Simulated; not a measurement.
## The 3-layer 2H-MoS2 (2H stacking) between two gates

Aim: screening and gap of the neutral 3-layer 2H-MoS2 (2H stacking) between oppositely charged gates.

Main program and level: unnamed code; plane-wave DFT, r2SCAN-D4, built-in PAW, in the first sound run; inputs show where later runs differ.

**1. The starting structure**

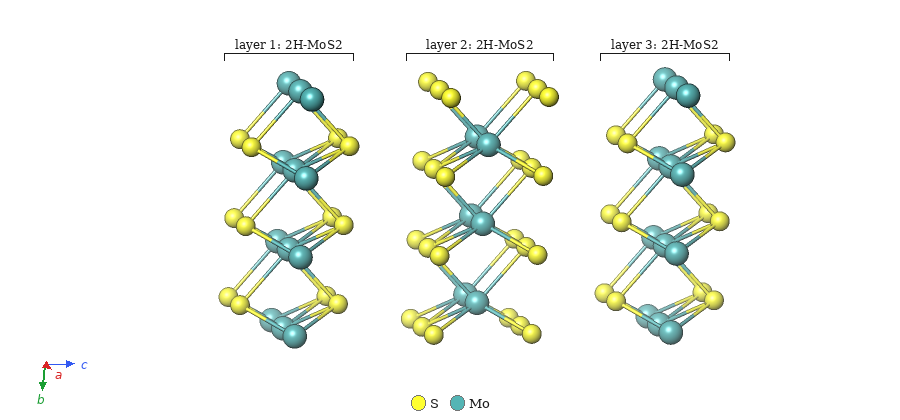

The cell as given, from the side, with the c axis across the page (sulfur yellow, molybdenum teal). 2×3×1 cells are drawn. Bonds to atoms that aren't drawn are left out. Some periodic images of atoms are drawn too.

The cell holds 9 atoms: 6 S and 3 Mo. Cell: a = 3.180 Å, b = 3.180 Å, c = 62.588 Å, α = 90.0°, β = 90.0°, γ = 120.0°. Regions: layer 1: 2H-MoS2, 3 atoms (2 S and 1 Mo); layer 2: 2H-MoS2, 3 atoms (2 S and 1 Mo); layer 3: 2H-MoS2, 3 atoms (2 S and 1 Mo). Vacuum lies along c.

**2. Relaxing the slab**

The starting cell is a guess, so the in-plane lattice and the atoms are relaxed first, with the slab cut off from its images along the normal.

Input file input.yaml:

```yaml
crystal:
  lattice:
    - [3.18, 0.0, 0.0]
    - [-1.59, 2.753960784, 0.0]
    - [0.0, 0.0, 62.587793216]
  atoms:
    - { symbol: S, position: [0.3333333333, 0.6666666667, 0.3738748212] }
    - { symbol: Mo, position: [0.0, 0.0, 0.399938991] }
    - { symbol: S, position: [0.3333333333, 0.6666666667, 0.4260031608] }
    - { symbol: S, position: [0.0, 0.0, 0.4739358302] }
    - { symbol: Mo, position: [0.3333333333, 0.6666666667, 0.5] }
    - { symbol: S, position: [0.0, 0.0, 0.5260641698] }
    - { symbol: S, position: [0.3333333333, 0.6666666667, 0.5739968392] }
    - { symbol: Mo, position: [0.0, 0.0, 0.600061009] }
    - { symbol: S, position: [0.3333333333, 0.6666666667, 0.6261251788] }
  periodic: [true, true, false]
kpoints:
  mp_grid: { grid: [12, 12, 1] }
hamiltonian:
  xc: r2scan
  dispersion: d4
scf:
  occupations: { method: fermi_dirac, width: 0.05 }
  convergence: { dr2_threshold: 1.0e-09 }
relax:
  f_tol: 0.004
  max_steps: 90
  cell: {}
output:
  write_potential: true
  write_density: true
  volumetric_format: npy
```

Launch:

```console
dft run input.yaml --threads 4 --pin off --max-ram 12288MiB --backend cpu --events-out ev --progress --plain --runs-dir out
```

Numbers of over 12 decimals in the logs are rounded to 6 here.

Log:

```text
Warning: relax.cell: scf.convergence.dr2_threshold = 1e-9 eV is looser than the 1.35336253919e-10 eV advised for a relaxation that steers and ends on the stress (1e-10 eV for each atom of the cell: 9, times the square of relax.cell.stress_2d_tol = 0.05 N/m over 25.8 Å (the atoms' height at the walk's start and 5 Å past either face), 1.939e-2 GPa, over a crystal's default 0.05). What an SCF threshold leaves in a stress goes as its square root, and in the free energy as the threshold itself, and one threshold admits the most on a small cell: [figures from the program's tests cut] Set scf.convergence.dr2_threshold to 1.35336253919e-10 eV or tighter. [rest of the remark cut]
Engine: dft, x86_64-unknown-linux-gnu
Pseudopotentials: kind: paw
Pseudopotential: S, paw, valence charge 6, recommended cutoff 500 eV (meta_gga), S.paw
Pseudopotential: Mo, paw, valence charge 14, recommended cutoff 500 eV (meta_gga), Mo.paw
Functional definition: r2SCAN
  parameter k0 = 0.174
  parameter k1 = 0.065
  parameter a1 = 4.9479
  exchange = r2scan_x(k0 = k0, k1 = k1, a1 = a1)
  correlation = r2scan_c
Crystal: 9 atoms, lattice volume = 548.119 Å³
Basis set: ecut = 500 eV, 13843 PW (Γ), exchange–correlation on 96×96×1920 points (64 copies of the dense FFT grid, shifted against one another)
Bands: 48, of which v1, the nominal top of the filled ones, is band 39 counted from 1 (38 counted from 0)
Symmetry: 12 space group operations
Space group: P-6m2 (ITA 187), of the structure as read, at distance tolerance 8.2e-5 Å
k-points: 19 of 144 (time reversal used)
Non-local potential: S, projectors of the file, l = 0: 2, l = 1: 2, l = 2: 2
Non-local potential: Mo, projectors of the file, l = 0: 3, l = 1: 2, l = 2: 2, l = 3: 1
PAW form: soft (Blöchl's): semilocal exchange-correlation on the pseudo side does not see the compensation charge
PAW frozen core: S, regenerated for the run's functional (the file was generated under x = pbe(κ = 0.804, μ = 0.219515), c = pbe(β = 0.066725))
PAW frozen core: Mo, regenerated for the run's functional (the file was generated under x = pbe(κ = 0.804, μ = 0.219515), c = pbe(β = 0.066725))
PAW one-centre angular grid: S, 302 points (default); XC on 160 Gauss nodes
PAW one-centre angular grid: Mo, 590 points (default); XC on 160 Gauss nodes
Initial density: superposition of atomic densities (neutral atoms: chi_scale 0, normalization atom), corrected by the library's trained network
Initial wavefunctions: pseudopotential atomic-orbital guess
Functional: x = r2scan, c = r2scan; τ floored in thin density (d = 2e-4 eV/Å³)
SCF iter   1: F=—  HF=-20347.181841 eV  |F-HF|=—  |Δ(HF+E_count)|=         —  Δρ=6.22e-3  dr2=4.28e-1  dr2_τ=1.49e-1  ethr=1.77e-3  ⟨swp⟩=15.3  Hψ=6130  notcnv=0
preconditioner: auto → Resta (q_TF=auto, 1.971 Å⁻¹)  ε∞=3.2  [insulator: Δε(μ)=1.153 eV  Ē_g=7.949 eV  σ=0.050 eV  W_gap=1.00  n_scr=38 (ndim 8)  ℏωp=11.7 eV  f_vac=0.689  D(μ)=0.00/eV (n_scr^D=0)  ε∞_Penn≈3.2  vacuum switching on, ρ_ref=4.6e-3 e/Å³]
SCF iter   2: F=—  HF=-20347.318384 eV  |F-HF|=—  |Δ(HF+E_count)|=   1.37e-1  Δρ=4.83e-3  dr2=3.50e-1  dr2_τ=3.41e-2  ethr=5.49e-4  ⟨swp⟩=4.8  Hψ=2516  notcnv=0  defer=33
SCF iter   3: F=—  HF=-20347.281756 eV  |F-HF|=—  |Δ(HF+E_count)|=   3.66e-2  Δρ=2.24e-3  dr2=1.06e-2  dr2_τ=7.08e-4  ethr=4.48e-4  ⟨swp⟩=2.9  Hψ=1502  notcnv=0  defer=33
SCF iter   4: F=—  HF=-20347.294533 eV  |F-HF|=—  |Δ(HF+E_count)|=   1.28e-2  Δρ=8.48e-4  dr2=1.32e-2  dr2_τ=1.04e-3  ethr=1.36e-5  ⟨swp⟩=3.7  Hψ=2389  notcnv=0  defer=32
SCF iter   5: F=—  HF=-20347.293447 eV  |F-HF|=—  |Δ(HF+E_count)|=   1.09e-3  Δρ=2.51e-4  dr2=1.66e-3  dr2_τ=1.06e-4  ethr=1.36e-5  ⟨swp⟩=2.7  Hψ=1454  notcnv=0  defer=32
SCF iter   6: F=—  HF=-20347.293363 eV  |F-HF|=—  |Δ(HF+E_count)|=   8.40e-5  Δρ=7.16e-5  dr2=3.26e-5  dr2_τ=2.50e-6  ethr=2.12e-6  ⟨swp⟩=3.2  Hψ=1822  notcnv=0  defer=32
SCF iter   7: F=—  HF=-20347.293376 eV  |F-HF|=—  |Δ(HF+E_count)|=   1.32e-5  Δρ=1.95e-5  dr2=1.58e-6  dr2_τ=2.99e-7  ethr=4.18e-8  ⟨swp⟩=3.5  Hψ=2142  notcnv=0  defer=32
SCF iter   8: F=—  HF=-20347.293496 eV  |F-HF|=—  |Δ(HF+E_count)|=   1.20e-4  Δρ=6.00e-6  dr2=1.79e-7  dr2_τ=1.66e-8  ethr=2.02e-9  ⟨swp⟩=3.5  Hψ=2105  notcnv=0  defer=33
SCF iter   9: F=—  HF=-20347.293496 eV  |F-HF|=—  |Δ(HF+E_count)|=   2.40e-7  Δρ=2.64e-6  dr2=9.04e-8  dr2_τ=6.26e-9  ethr=2.29e-10  ⟨swp⟩=3.7  Hψ=2329  notcnv=0  defer=33
SCF iter  10: F=—  HF=-20347.293496 eV  |F-HF|=—  |Δ(HF+E_count)|=   1.11e-8  Δρ=1.93e-6  dr2=5.78e-8  dr2_τ=3.94e-9  ethr=1.16e-10  ⟨swp⟩=2.6  Hψ=1524  notcnv=0  defer=33
SCF iter  11: F=—  HF=-20347.293496 eV  |F-HF|=—  |Δ(HF+E_count)|=   2.44e-9  Δρ=8.75e-7  dr2=1.16e-8  dr2_τ=6.29e-11  ethr=7.40e-11  ⟨swp⟩=2.3  Hψ=1223  notcnv=0  defer=33
SCF iter  12: F=-20347.293496 eV  HF=-20347.293496 eV  |F-HF|=4.07e-10  |Δ(HF+E_count)|=   2.19e-9  Δρ=1.83e-7  dr2=6.45e-10  dr2_τ=1.79e-11  ethr=1.28e-12  ⟨swp⟩=10.9  Hψ=8458  notcnv=0
SCF 1 converged in 12 iterations: F = -20347.293496 eV  dr2 = 6.45e-10
  greatest PAW one-centre occupation: 0.996 electrons in one spin orbital (limit 2), on the Mo atom at site 4 (counted from 0), in its partial waves of l = 0
relax step   1: F+E_penalty+E_count = -20347.29349639 eV  Δ(F+E_penalty+E_count) = +0.000e0 eV  max|allowed force component| = 1.469e0 eV/Å  Δτ_max = 0.0000 Å  P = -8.598 N/m  Ω = 548.119 Å³  fix = [c, alpha, beta]  reactions: c -0.000 N/m  (12 SCF iters, accepted)
Crystal: 9 atoms, lattice volume = 564.261 Å³
Basis set: ecut = 500 eV, 14215 PW (Γ), exchange–correlation on 96×96×1920 points (64 copies of the dense FFT grid, shifted against one another)
Initial density: handed on by an earlier stage of this run
Initial wavefunctions: those handed on with the density
iter 1 solved again at ethr=3.67e-4 eV; its pass at ethr=3.10e-3 eV (dr2=2.86e-1 eV) is discarded
SCF iter   1: F=—  HF=-20346.677949 eV  |F-HF|=—  |Δ(HF+E_count)|=         —  Δρ=7.17e-3  dr2=2.94e-1  dr2_τ=7.99e-1  ethr=3.67e-4  ⟨swp⟩=2.8  Hψ=6775  notcnv=0
preconditioner: auto → Resta (q_TF=auto, 1.962 Å⁻¹)  ε∞=3.0  [insulator: Δε(μ)=0.439 eV  Ē_g=8.163 eV  σ=0.050 eV  W_gap=0.97  n_scr=38 (ndim 8)  ℏωp=11.5 eV  f_vac=0.694  D(μ)=0.01/eV (n_scr^D=0)  ε∞_Penn≈3.0  vacuum switching on, ρ_ref=4.8e-3 e/Å³]
SCF iter   2: F=—  HF=-20347.358165 eV  |F-HF|=—  |Δ(HF+E_count)|=   6.80e-1  Δρ=4.01e-3  dr2=1.29e-1  dr2_τ=1.84e-2  ethr=3.67e-4  ⟨swp⟩=3.1  Hψ=1843  notcnv=0
SCF iter   3: F=—  HF=-20347.347595 eV  |F-HF|=—  |Δ(HF+E_count)|=   1.06e-2  Δρ=2.47e-3  dr2=3.06e-2  dr2_τ=2.82e-3  ethr=1.65e-4  ⟨swp⟩=3.6  Hψ=2023  notcnv=0  defer=7
[...]
SCF iter   6: F=—  HF=-20347.650884 eV  |F-HF|=—  |Δ(HF+E_count)|=   1.94e-5  Δρ=6.28e-5  dr2=5.02e-5  dr2_τ=1.26e-6  ethr=4.99e-7  ⟨swp⟩=2.6  Hψ=1304  notcnv=0
SCF iter   7: F=—  HF=-20347.650899 eV  |F-HF|=—  |Δ(HF+E_count)|=   1.48e-5  Δρ=1.51e-5  dr2=3.44e-6  dr2_τ=8.85e-8  ethr=6.44e-8  ⟨swp⟩=3.2  Hψ=1727  notcnv=0
SCF iter   8: F=—  HF=-20347.651025 eV  |F-HF|=—  |Δ(HF+E_count)|=   1.27e-4  Δρ=1.15e-5  dr2=1.86e-6  dr2_τ=1.32e-7  ethr=4.41e-9  ⟨swp⟩=3.4  Hψ=2027  notcnv=0
SCF iter   9: F=—  HF=-20347.651025 eV  |F-HF|=—  |Δ(HF+E_count)|=   6.68e-8  Δρ=4.72e-6  dr2=2.33e-7  dr2_τ=1.61e-8  ethr=2.38e-9  ⟨swp⟩=2.7  Hψ=1387  notcnv=0
SCF iter  10: F=—  HF=-20347.651026 eV  |F-HF|=—  |Δ(HF+E_count)|=   2.24e-7  Δρ=1.46e-6  dr2=2.26e-8  dr2_τ=1.79e-9  ethr=2.99e-10  ⟨swp⟩=3.4  Hψ=2013  notcnv=0
SCF iter  11: F=—  HF=-20347.651026 eV  |F-HF|=—  |Δ(HF+E_count)|=   3.54e-8  Δρ=3.42e-7  dr2=1.46e-9  dr2_τ=7.88e-11  ethr=2.90e-11  ⟨swp⟩=3.3  Hψ=2055  notcnv=0
SCF iter  12: F=-20347.651026 eV  HF=-20347.651026 eV  |F-HF|=1.40e-9  |Δ(HF+E_count)|=   2.74e-9  Δρ=1.13e-7  dr2=1.25e-10  dr2_τ=9.27e-12  ethr=1.28e-12  ⟨swp⟩=12.4  Hψ=7727  notcnv=0
SCF 3 converged in 12 iterations: F = -20347.651026 eV  dr2 = 1.25e-10
relax step   3: F+E_penalty+E_count = -20347.65102576 eV  Δ(F+E_penalty+E_count) = -3.014e-1 eV  max|allowed force component| = 1.101e-1 eV/Å  Δτ_max = 0.1033 Å  P = -0.630 N/m  Ω = 546.082 Å³  energy of the carried Pulay correction = +1.474e-4 eV  fix = [c, alpha, beta]  reactions: c -0.000 N/m  (12 SCF iters, accepted)
[...]
relax step   4: F+E_penalty+E_count = -20347.65310478 eV  Δ(F+E_penalty+E_count) = -2.079e-3 eV  max|allowed force component| = 1.035e-2 eV/Å  Δτ_max = 0.0390 Å  P = +0.031 N/m  Ω = 545.969 Å³  energy of the carried Pulay correction = +1.556e-4 eV  fix = [c, alpha, beta]  reactions: c +0.000 N/m  (11 SCF iters, accepted)
[...]
relax step   5: F+E_penalty+E_count = -20347.65310773 eV  Δ(F+E_penalty+E_count) = -2.943e-6 eV  max|allowed force component| = 9.966e-4 eV/Å  Δτ_max = 0.0031 Å  P = -0.007 N/m  Ω = 546.119 Å³  energy of the carried Pulay correction = +1.447e-4 eV  fix = [c, alpha, beta]  reactions: c -0.000 N/m  (8 SCF iters, accepted)
Initial wavefunctions: pseudopotential atomic-orbital guess (no wavefunctions were taken with the density)
iter 1 solved again at ethr=5.81e-8 eV; its pass at ethr=3.10e-3 eV (dr2=4.53e-5 eV) is discarded
SCF iter   1: F=—  HF=-20347.652847 eV  |F-HF|=—  |Δ(HF+E_count)|=         —  Δρ=3.82e-6  dr2=1.15e-8  dr2_τ=8.21e-8  ethr=5.81e-8  ⟨swp⟩=7.6  Hψ=11803  notcnv=0
SCF iter   2: F=—  HF=-20347.652971 eV  |F-HF|=—  |Δ(HF+E_count)|=   1.24e-4  Δρ=1.86e-6  dr2=6.39e-9  dr2_τ=2.50e-9  ethr=1.47e-11  ⟨swp⟩=5.9  Hψ=3682  notcnv=0
SCF iter   3: F=—  HF=-20347.652971 eV  |F-HF|=—  |Δ(HF+E_count)|=   4.15e-9  Δρ=9.97e-7  dr2=4.81e-9  dr2_τ=1.18e-9  ethr=8.19e-12  ⟨swp⟩=3.4  Hψ=1751  notcnv=0
SCF iter   4: F=-20347.652971 eV  HF=-20347.652971 eV  |F-HF|=1.68e-9  |Δ(HF+E_count)|=  3.64e-10  Δρ=2.60e-7  dr2=6.93e-11  dr2_τ=8.23e-11  ethr=1.28e-12  ⟨swp⟩=13.5  Hψ=8534  notcnv=0
SCF 6 converged in 4 iterations: F = -20347.652971 eV  dr2 = 6.93e-11
relax step   6: F+E_penalty+E_count = -20347.65297097 eV  Δ(F+E_penalty+E_count) = +1.368e-4 eV  max|allowed force component| = 9.899e-4 eV/Å  Δτ_max = 0.0000 Å  P = -0.008 N/m  Ω = 546.119 Å³  fix = [c, alpha, beta]  reactions: c -0.000 N/m  stress off target by 8.14e-3 N/m on what of the cell is left free  SCF on the basis re-selected at this cell (its energy is not comparable with the rows above)  (4 SCF iters)
basis re-selected at this cell: Δ(F+E_penalty+E_count) = +1.368e-4 eV, ΔP = -0.002 N/m vs the last step (what re-selecting the basis moved, of the pressure what is left beyond the Pulay correction that the steps carried, after the strain that the cell walked since its last selection, with what the two solves' SCF thresholds leave and, on support functions, any second-order correction that the steps lacked; it is no m [...]
WARN: The output density's exchange-correlation potential varies sharply where the density is thin. Do not read a vacuum level from v_tot or v_xc, or from such a field of the output density. On a cell that repeats whose density bears no net charge and no dipole along the vacuum's axis use v_es (v_loc + v_h of the components); under efield.dipole_correction with no amplitude use v_es + v_field, which holds any externa [...]
SCF converged after 4 iterations
Free energy (F): -20347.652971 eV
Harris-Foulkes:  -20347.652971 eV  (|F-HF|=1.68e-9)
Internal energy: -20347.652971 eV  (E = F + TS)
E sigma→0 (E₀):  -20347.652971 eV
Entropy (-TS):   -0.000000 eV (-0.000 meV/atom)
Fermi energy:    -5.028052 eV
--- Per-component energies (eV) ---
  E_band       = -1794.173721
  E_kinetic    = 1964.427364
  E_local      = -612151.806549  (includes V_loc(G=0)·N_el)
  E_nonlocal   = 595.337245
  E_hartree    = 304760.517153
  E_xc         = -1087.833120
  E_vxc        = -1338.196136  (∫ρ·V_xc dr)
  E_paw        = -13307.517933  (= ΣΔE_a)
  E_vpaw       = -462.451526  (= ΣTr[D̂ρ^β])
  E_aug_tail   = 0.000027  (compensation charges beyond the density's cutoff)
  E_vtau       = 77.481039  (kinetic-family band-sum trace: ∫τ·v_τ [+ j·A + Jᵃ·Aᵃ] dr)
  E_ewald      = 298881.770719
  E_disp       = -1.225665  (pairwise vdW)
  E_core_change = -1.322212  (= ΣΔE_core)
  E_smearing   = -0.000000  (= −TS)
  E_closure    = 0.000000  (closes the sum)
  Σ components = -20347.652971   (vs F -20347.652971, Δ=0.00e0)
--- Forces (eV/Å), atoms counted from 1 ---
  atom   1  S      0.00000000    -0.00000000    -0.00053982
  atom   2  Mo     0.00000000    -0.00000000     0.00028690
  atom   3  S     -0.00000000    -0.00000000     0.00058238
  atom   4  S      0.00000000     0.00000000    -0.00098988
  atom   5  Mo    -0.00000000     0.00000000     0.00000000
  atom   6  S     -0.00000000     0.00000000     0.00098988
  atom   7  S     -0.00000000    -0.00000000    -0.00058238
  atom   8  Mo     0.00000000    -0.00000000    -0.00028690
  atom   9  S     -0.00000000    -0.00000000     0.00053982
  max |Σ_I F_I| component: 9.25e-17 eV/Å
--- 2D stress c σ (N/m, compression-positive) ---
       -0.008137       0.000000       0.000000
       -0.000000      -0.008137       0.000000
        0.000000       0.000000      -0.000000
  P = ½ c Tr σ = -0.0081 N/m
--- Band table (eV; the first three rows and the last of 19) ---
  k-point 0: bands = [... 35 lower, -7.3181, -6.3778, -5.8975, -5.5751, -3.2114, -3.2114, -3.1984, -3.1984, ... 5 higher]
  k-point 1: bands = [... 35 lower, -7.0395, -6.3963, -5.9868, -5.7410, -3.3167, -3.3049, -3.2923, -3.2130, ... 5 higher]
  k-point 2: bands = [... 35 lower, -6.9932, -6.5452, -6.3425, -6.2481, -3.7645, -3.6262, -3.4523, -3.4197, ... 5 higher]
  k-point 18: bands = [... 35 lower, -8.3765, -6.2409, -6.1915, -6.1469, -4.3927, -4.3882, -4.3878, -3.2172, ... 5 higher]
  the weakly bound empty levels are not read free of the cell's end (no_gap_told)
--- Relaxed structure (5 steps of the walk, 5 accepted, 1 SCFs on fresh bases) ---
  F+E_penalty+E_count = -20347.65297097 eV   max|allowed force component| = 9.899e-4 eV/Å   (the final SCF, on the basis selected at the relaxed cell)
  cell:  # Å, volume = 546.1190 Å³
    - [3.174194, -3.222859054701716e-19, 0]
    - [-1.587097, 2.748933, 0]
    - [0, 0, 62.587793216]
  atoms:
    - { symbol: S, position: [0.333333, 0.666667, 0.375340] }
    - { symbol: Mo, position: [0, -2.1701890401338506e-17, 0.400162] }
    - { symbol: S, position: [0.333333, 0.666667, 0.424984] }
    - { symbol: S, position: [-4.546001208010105e-19, -2.170189040133849e-17, 0.475184] }
    - { symbol: Mo, position: [0.333333, 0.666667, 0.5] }
    - { symbol: S, position: [4.546001208009088e-19, -2.170189040133849e-17, 0.524816] }
    - { symbol: S, position: [0.333333, 0.666667, 0.575016] }
    - { symbol: Mo, position: [0, -2.1701890401338506e-17, 0.599838] }
    - { symbol: S, position: [0.333333, 0.666667, 0.624660] }
```

The job ended after 4.3 min (4 threads of Intel Xeon Platinum 8259CL at 2.50GHz (Skylake/Cascade Lake), shared host; peak memory 2.2 GiB; 16 min of CPU time).

Relaxation path:

| step | energy less that of the first step (eV) | largest force component (eV/Å) | volume (Å³) |
| --- | --- | --- | --- |
| 1 | 0.0000 | 1.4686 | 548.12 |
| 2 | -0.0561 | 1.3164 | 564.26 |
| 3 | -0.3575 | 0.1101 | 546.08 |
| 4 | -0.3596 | 0.0103 | 545.97 |
| 5 | -0.3596 | 0.0010 | 546.12 |
| 6* | -0.3595 | 0.0010 | 546.12 |

Relaxation steps marked * repeat the geometry before them on a plane-wave basis chosen anew for their cell, so energy and pressure can jump there.

The run keeps the 12 symmetry operations that it works with, so distortions that break them were not tested.

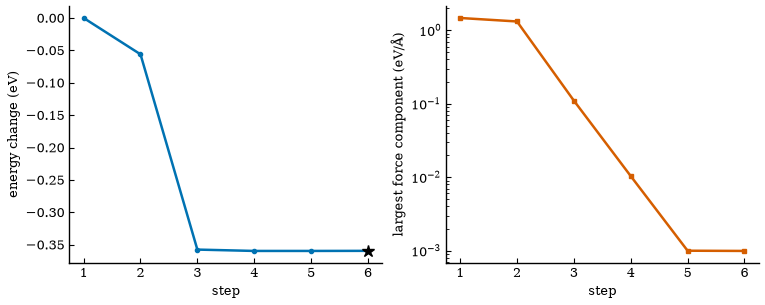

Energy and largest force along the relaxation. Stars mark steps on a basis chosen anew.

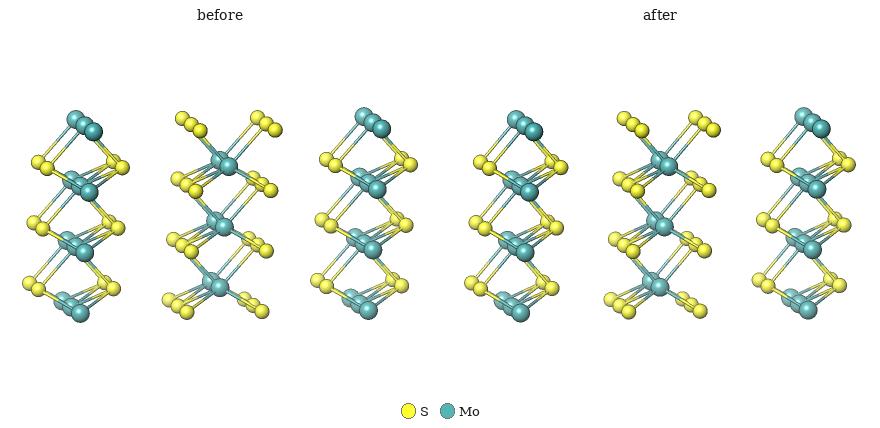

Before and after, at one scale. Bonds to atoms that aren't drawn are left out.

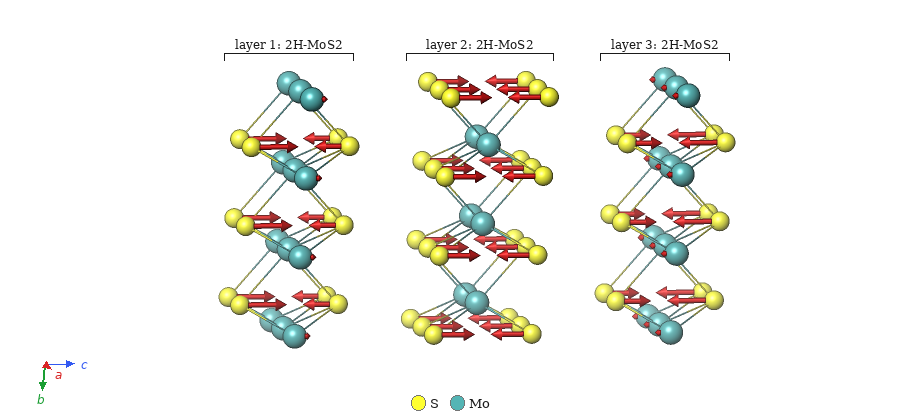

Displacements in the relaxation, exaggerated, measured against the changing cell; the longest in the cell stands for 0.09 Å. Bonds to atoms that aren't drawn are left out. 2×3×1 cells are drawn. Some periodic images of atoms are drawn too.

| cell as run | before | after | change |
| --- | --- | --- | --- |
| a (Å) | 3.180 | 3.174 | -0.2 % |
| b (Å) | 3.180 | 3.174 | -0.2 % |

The atoms that moved most (Å, along periodic axes as changes of fractional coordinates times the final cell, across vacuum about the mean position):

| atom | dx | dy | dz | length |
| --- | --- | --- | --- | --- |
| S9 | 0.000 | 0.000 | -0.092 | 0.092 |
| S1 | 0.000 | 0.000 | 0.092 | 0.092 |
| S4 | 0.000 | 0.000 | 0.078 | 0.078 |
| S6 | 0.000 | 0.000 | -0.078 | 0.078 |
| S7 | 0.000 | 0.000 | 0.064 | 0.064 |
| S3 | 0.000 | 0.000 | -0.064 | 0.064 |
| Mo2 | 0.000 | 0.000 | 0.014 | 0.014 |
| Mo8 | 0.000 | 0.000 | -0.014 | 0.014 |

Final coordinates:

```cif
data_structure
_symmetry_space_group_name_H-M 'P 1'
_symmetry_Int_Tables_number 1
_cell_length_a 3.1742
_cell_length_b 3.1742
_cell_length_c 62.5878
_cell_angle_alpha 90.000
_cell_angle_beta 90.000
_cell_angle_gamma 120.000
_cell_volume 546.12
loop_
_atom_site_label
_atom_site_type_symbol
_atom_site_fract_x
_atom_site_fract_y
_atom_site_fract_z
_atom_site_occupancy
S1 S 0.33333 0.66667 0.37534 1
Mo2 Mo 0.00000 0.00000 0.40016 1
S3 S 0.33333 0.66667 0.42498 1
S4 S 0.00000 0.00000 0.47518 1
Mo5 Mo 0.33333 0.66667 0.50000 1
S6 S 0.00000 0.00000 0.52482 1
S7 S 0.33333 0.66667 0.57502 1
Mo8 Mo 0.00000 0.00000 0.59984 1
S9 S 0.33333 0.66667 0.62466 1
```

The lattice constant a goes from 3.180 to 3.174 Å.

(Part 1 of 3 ends here.)

[Logs are printed without paths, hosts, clocks, repeated set-up lines and the standing remarks that a program may print on its own settings, such as how far it seeks lower states.]

[Hosts, paths, dates, database ids (printed as entryN), source tags and the programs' standing remarks are cut or masked in the printed files.]

[Maps of the electrostatic potential energy from the program leave out the sawtooth potential of an applied field or a dipole correction, so their vacuum need not be flat; planar profiles and work functions include it.]
